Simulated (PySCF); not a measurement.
C$_{4}$H$_{8}$O$_{2}$: spin–spin coupling calculation

C$_{4}$H$_{8}$O$_{2}$, computed with B3LYP/pcJ-1 indirect spin-spin coupling, non-relativistic, gas phase (PySCF 2.14.0).

The geometry comes from this level: PBE0-D3(BJ)/def2-SVP. Figures and captions count atoms from 1; the log counts them from 0 in places.

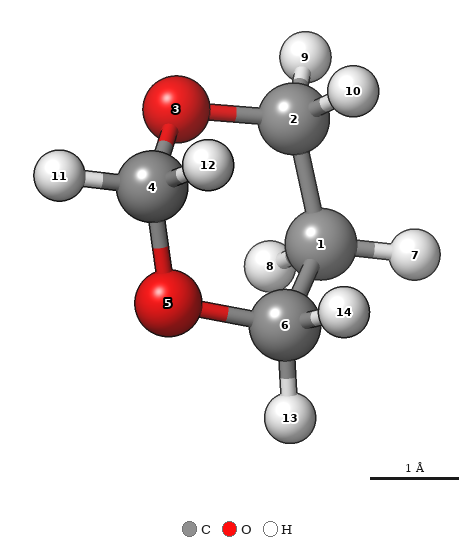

The structure (ball-and-stick view, seen at a tilt; atoms are numbered from 1 in the order of the input).

### Summary

| quantity | value |
| --- | --- |
| outcome | converged |
| total energy | −307.680540 hartree |
| HOMO | −7.39 eV |
| LUMO | 1.25 eV |
| dipole moment | 2.00 D |
| hardware | 1 CPU thread, shared host |
| wall time | 29 s |
| peak memory | 0.99 GiB |

### Input file
```
{"job": {"xc": "B3LYP", "basis": "pcJ-1", "kind": "j"}, "charge": 0, "multiplicity": 1}
C     -1.201757    -0.121658     0.083898
C     -0.436500     1.170357     0.328394
O      0.770548     0.902826     1.001745
C      1.550763    -0.011084     0.302671
O      0.926429    -1.241109     0.130260
C     -0.271245    -1.113537    -0.598476
H     -2.099008     0.061839    -0.528849
H     -1.525758    -0.537553     1.051281
H     -1.005763     1.875378     0.951161
H     -0.224802     1.671943    -0.640612
H      2.462152    -0.183687     0.890559
H      1.820061     0.413690    -0.694193
H     -0.716667    -2.116425    -0.667627
H     -0.049131    -0.771454    -1.632375
```

The first line tells a small driver script what to run in PySCF; the rest is the geometry in Å.

Run as:
```bash
OMP_NUM_THREADS=1 python <driver script> task.json out
```

### What the program printed
```
coarse grid: 11480 points
cycle   1  E = -307.4991259251  dE =  8.254e-01  |g| = 8.044e-01  |ddm| = 2.900e+00
cycle   2  E = -307.3587835957  dE =  1.403e-01  |g| = 1.209e+00  |ddm| = 1.583e+00
cycle   3  E = -307.6092901226  dE = -2.505e-01  |g| = 9.273e-02  |ddm| = 1.068e+00
cycle   4  E = -307.6105739412  dE = -1.284e-03  |g| = 3.943e-02  |ddm| = 8.286e-02
cycle   5  E = -307.6109182783  dE = -3.443e-04  |g| = 1.036e-02  |ddm| = 3.530e-02
cycle   6  E = -307.6109407659  dE = -2.249e-05  |g| = 9.177e-04  |ddm| = 7.864e-03
cycle   7  E = -307.6109409101  dE = -1.442e-07  |g| = 4.571e-04  |ddm| = 1.056e-03
final grid: 110224 points
cycle   8  E = -307.6805301529  dE = -1.567e-04  |g| = 7.652e-03  |ddm| = 2.071e-02
cycle   9  E = -307.6805201933  dE =  9.960e-06  |g| = 1.038e-02  |ddm| = 9.929e-03
cycle  10  E = -307.6805397988  dE = -1.961e-05  |g| = 9.949e-04  |ddm| = 6.319e-03
cycle  11  E = -307.6805399039  dE = -1.051e-07  |g| = 5.971e-04  |ddm| = 1.368e-03
cycle  12  E = -307.6805399812  dE = -7.733e-08  |g| = 4.739e-05  |ddm| = 5.550e-04
cycle  13  E = -307.6805399816  dE = -4.143e-10  |g| = 1.034e-05  |ddm| = 5.035e-05
```

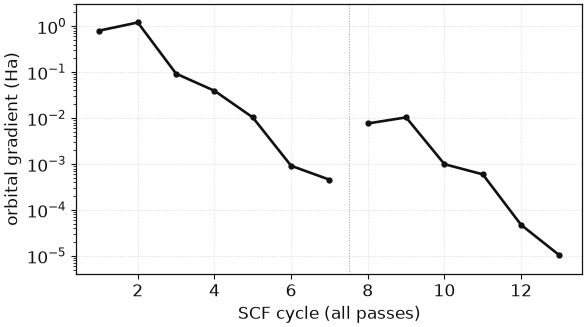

Convergence of the self-consistent field: orbital gradient against the SCF cycle. The dotted line marks the change from a coarse to the final integration grid. The first 7 cycles use a coarse grid, the final grid takes over at cycle 8, and the field converges after 13 cycles in all.

```
converged SCF energy = -307.6805399816

Indirect spin-spin couplings (Hz)
  i      j    bonds     total        FC       PSO       DSO        SD
  0 C    1 C    1     36.749    37.170    -0.676     0.255         -
  0 C    2 O    2     -1.011    -1.025     0.022    -0.009         -
  0 C    3 C    3      3.106     3.160    -0.059     0.005         -
  0 C    4 O    2     -1.004    -1.017     0.022    -0.009         -
  0 C    5 C    1     36.718    37.137    -0.674     0.255         -
  0 C    6 H    1    131.802   129.942     0.954     0.905         -
  0 C    7 H    1    136.480   134.758     0.754     0.968         -
  0 C    8 H    2     -2.163    -2.074     0.021    -0.110         -
  0 C    9 H    2     -0.126    -0.087     0.005    -0.045         -
  0 C   10 H    4     -0.702    -0.640     0.395    -0.457         -
  0 C   11 H    4      1.680     1.712     0.120    -0.152         -
  0 C   12 H    2     -2.166    -2.077     0.021    -0.110         -
  0 C   13 H    2     -0.126    -0.087     0.005    -0.044         -
  1 C    2 O    1     23.326    23.736    -0.271    -0.138         -
  1 C    3 C    2     -2.622    -2.366    -0.259     0.002         -
  1 C    4 O    3     -1.352    -1.451     0.091     0.008         -
  1 C    5 C    2     -2.787    -2.691    -0.143     0.048         -
  1 C    6 H    2     -0.297    -0.298     0.043    -0.042         -
  1 C    7 H    2     -4.792    -4.727    -0.058    -0.006         -
  1 C    8 H    1    155.109   154.162    -0.057     1.003         -
  1 C    9 H    1    139.653   138.582    -0.012     1.084         -
  1 C   10 H    3      9.436     9.504     0.549    -0.617         -
  1 C   11 H    3      4.049     4.030    -0.045     0.064         -
  1 C   12 H    3      7.417     7.459     0.388    -0.429         -
  1 C   13 H    3      2.788     2.822    -0.106     0.073         -
  2 O    3 C    1     27.746    25.967     1.931    -0.152         -
  2 O    5 C    3     -1.352    -1.452     0.091     0.008         -
  2 O    6 H    3     -2.668    -2.805    -0.125     0.261         -
  2 O    7 H    3     -0.697    -0.520    -0.166    -0.012         -
  2 O    8 H    2    -13.017   -12.443    -0.606     0.033         -
  2 O    9 H    2     -3.007    -2.442    -0.649     0.084         -
  2 O   10 H    2    -15.611   -15.643    -0.006     0.037         -
  2 O   11 H    2     -3.179    -3.196    -0.064     0.081         -
  2 O   12 H    4     -0.428    -0.457    -0.219     0.249         -
  2 O   13 H    4     -0.924    -0.771    -0.284     0.132         -
  3 C    4 O    1     27.740    25.961     1.931    -0.152         -
  3 C    5 C    2     -2.625    -2.369    -0.258     0.002         -
  3 C    8 H    3      8.855     8.918     0.522    -0.586         -
  3 C    9 H    3      1.893     1.932    -0.098     0.059         -
  3 C   10 H    1    174.447   173.792    -0.524     1.179         -
  3 C   11 H    1    156.977   156.221    -0.517     1.273         -
  3 C   12 H    3      8.857     8.920     0.522    -0.586         -
  3 C   13 H    3      1.873     1.912    -0.097     0.058         -
  4 O    5 C    1     23.331    23.740    -0.271    -0.138         -
  4 O    6 H    3     -2.655    -2.791    -0.125     0.261         -
  4 O    7 H    3     -0.687    -0.509    -0.166    -0.011         -
  4 O    8 H    4     -0.427    -0.457    -0.220     0.249         -
  4 O    9 H    4     -0.924    -0.771    -0.284     0.131         -
  4 O   10 H    2    -15.631   -15.662    -0.006     0.037         -
  4 O   11 H    2     -3.184    -3.201    -0.064     0.081         -
  4 O   12 H    2    -13.015   -12.441    -0.607     0.033         -
  4 O   13 H    2     -3.012    -2.449    -0.648     0.084         -
  5 C    6 H    2     -0.305    -0.306     0.043    -0.042         -
  5 C    7 H    2     -4.785    -4.720    -0.058    -0.006         -
  5 C    8 H    3      7.418     7.459     0.388    -0.429         -
  5 C    9 H    3      2.794     2.828    -0.107     0.073         -
  5 C   10 H    3      9.433     9.500     0.549    -0.617         -
  5 C   11 H    3      4.029     4.010    -0.044     0.063         -
  5 C   12 H    1    155.127   154.181    -0.057     1.003         -
  5 C   13 H    1    139.671   138.600    -0.012     1.083         -
  6 H    7 H    2    -14.072   -14.244     2.193    -2.021         -
  6 H    8 H    3      1.607     1.692     0.481    -0.566         -
  6 H    9 H    3      2.654     2.677     0.010    -0.034         -
  6 H   10 H    5      0.958     1.107     1.881    -2.030         -
  6 H   12 H    3      1.602     1.687     0.481    -0.567         -
  6 H   13 H    3      2.664     2.687     0.008    -0.031         -
  7 H    8 H    3      5.322     5.382     0.003    -0.063         -
  7 H    9 H    3     13.353    13.464     2.543    -2.653         -
  7 H   11 H    5     -0.240    -0.071     1.672    -1.841         -
  7 H   12 H    3      5.326     5.386     0.001    -0.062         -
  7 H   13 H    3     13.346    13.457     2.542    -2.653         -
  8 H    9 H    2    -12.699   -12.745     1.884    -1.839         -
  8 H   10 H    4      0.602     0.713     2.005    -2.117         -
  8 H   11 H    4     -0.661    -0.516     1.688    -1.832         -
  8 H   12 H    4      2.130     2.204     1.756    -1.830         -
  8 H   13 H    4     -0.595    -0.493     1.536    -1.639         -
  9 H   10 H    4     -0.761    -0.602     1.712    -1.871         -
  9 H   12 H    4     -0.594    -0.491     1.537    -1.640         -
  9 H   13 H    4     -0.329    -0.361    -1.327     1.360         -
 10 H   11 H    2     -7.997    -8.057     1.881    -1.822         -
 10 H   12 H    4      0.596     0.707     2.005    -2.116         -
 10 H   13 H    4     -0.765    -0.606     1.713    -1.872         -
 11 H   12 H    4     -0.665    -0.520     1.689    -1.834         -
 12 H   13 H    2    -12.691   -12.737     1.885    -1.840         -
```

Hardware: one thread of Arm Neoverse V1. The machine was shared with other jobs.
